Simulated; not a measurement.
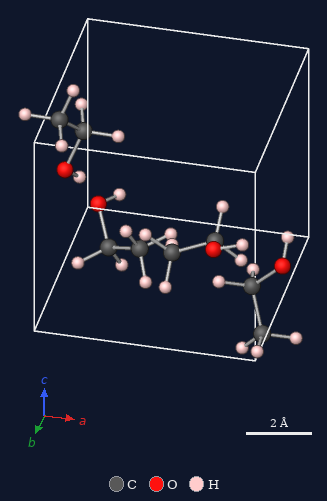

Starting frame of a dynamics run of a periodic cell with 4 CH3CH2OH at 0.876 g/cm³. Style: ball-and-stick. Shown: the simulation cell, from a free direction.

All numbers below come from DFT PBE-D3(BJ), scalar-relativistic, plane waves, PAW.

The input:
```yaml
accuracy: low
crystal:
  lattice:
    - [7.041925, 0.0, 0.0]
    - [0.0, 7.041925, 0.0]
    - [0.0, 0.0, 7.041925]
  atoms:
    - { symbol: C, position: [0.46703184, 0.36514416, 0.0720231] }
    - { symbol: C, position: [0.62761501, 0.22334882, 0.06556708] }
    - { symbol: O, position: [0.58666545, 0.08232227, -0.07803236] }
    - { symbol: H, position: [0.69737156, 0.00068783, -0.08992083] }
    - { symbol: H, position: [0.76286047, 0.29542865, 0.03269688] }
    - { symbol: H, position: [0.6444482, 0.1526469, 0.20439515] }
    - { symbol: H, position: [0.49164351, 0.46849897, 0.18591186] }
    - { symbol: H, position: [0.45576167, 0.44341472, -0.06222077] }
    - { symbol: H, position: [0.32984979, 0.29583692, 0.09925725] }
    - { symbol: C, position: [0.99665216, 0.86996889, 0.05737542] }
    - { symbol: C, position: [0.92063483, 0.74851809, 0.21838261] }
    - { symbol: O, position: [1.01574862, 0.5675239, 0.2205749] }
    - { symbol: H, position: [1.03221026, 0.53969876, 0.35748778] }
    - { symbol: H, position: [0.94327866, 0.81898446, 0.35611284] }
    - { symbol: H, position: [0.76613521, 0.72625681, 0.2024044] }
    - { symbol: H, position: [0.9412288, 1.01568851, 0.06919834] }
    - { symbol: H, position: [1.15223778, 0.87992277, 0.06468864] }
    - { symbol: H, position: [0.95991323, 0.81078588, -0.08240134] }
    - { symbol: C, position: [0.43941636, 0.85660743, 0.41086273] }
    - { symbol: C, position: [0.33813891, 1.01986842, 0.50974683] }
    - { symbol: O, position: [0.27968737, 0.97006046, 0.69829683] }
    - { symbol: H, position: [0.38341865, 1.00319059, 0.78643] }
    - { symbol: H, position: [0.42876981, 1.14764397, 0.5145421] }
    - { symbol: H, position: [0.20837989, 1.05793745, 0.43146839] }
    - { symbol: H, position: [0.47487425, 0.89439637, 0.26377859] }
    - { symbol: H, position: [0.57141436, 0.81911879, 0.4851091] }
    - { symbol: H, position: [0.3469332, 0.7309785, 0.40618526] }
    - { symbol: C, position: [0.948738, 0.32737127, 0.67048228] }
    - { symbol: C, position: [1.09365259, 0.47453016, 0.72966453] }
    - { symbol: O, position: [1.05074391, 0.64744714, 0.63147223] }
    - { symbol: H, position: [1.14081848, 0.74694238, 0.67259342] }
    - { symbol: H, position: [1.08884848, 0.49630126, 0.88531949] }
    - { symbol: H, position: [1.23864382, 0.42572956, 0.69242992] }
    - { symbol: H, position: [0.97813063, 0.19119042, 0.73997488] }
    - { symbol: H, position: [0.80437368, 0.3746022, 0.70688929] }
    - { symbol: H, position: [0.95254535, 0.30230944, 0.5159059] }
basis:
  ecutwfc: 420.0
kpoints:
  mp_grid: { grid: [1, 1, 1] }
hamiltonian:
  xc: pbe
  dispersion: d3bj
scf:
  occupations: { method: fermi_dirac, width: 0.05 }
  lower_state_search: "off"
md:
  timestep: 0.5
  n_steps: 300
  ensemble: nvt_langevin
  temperature: 500.0
  initial_velocities: maxwell_boltzmann
  seed: 500279
  friction: 0.02
```

Run as
```bash
dft run input.yaml --threads 1 --pin off --max-ram 3072MiB --backend cpu --events-out ev --progress --plain --runs-dir out
```

### Predict how the run goes.

The mean temperature in the second half is 531 K (standard deviation 41 K). The potential energy still changes at the end, so equilibrium isn't shown. The potential energy in the second half lies on average 59.3 meV per atom above the first frame. In the second half of the run the atoms are, in the root-mean-square, this far from where they began (common drift taken out): H 0.93 Å, C 0.70 Å, O 0.65 Å. The heavy atoms stay within a fraction of a molecule's size of their starting places; so short a run doesn't tell a liquid from a solid.

Along the run (each row but the first and the last is the mean over the interval that it begins):

```
time (fs)  potential energy (meV/atom)  T (K)
      0.0                          0.0    486
     25.0                         44.1    418
     50.0                         55.2    508
     75.0                         55.1    516
    100.0                         59.5    542
    125.0                         62.9    533
    150.0                         72.5    549
```

The paths of the atoms:

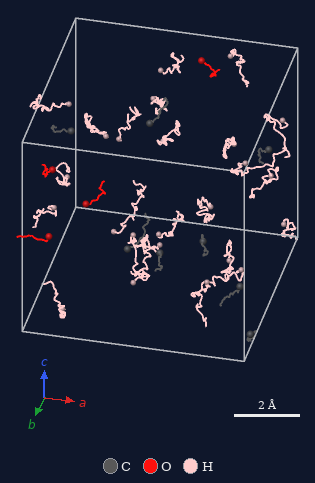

Limits of the set-up: the program's low-accuracy preset was used; the periodic images lie only 7.0 Å apart, so the values are limited by the cell's size.

Cost: 7.8 min on 1 thread of Arm Neoverse V2 (shared host), peak memory 0.38 GiB.
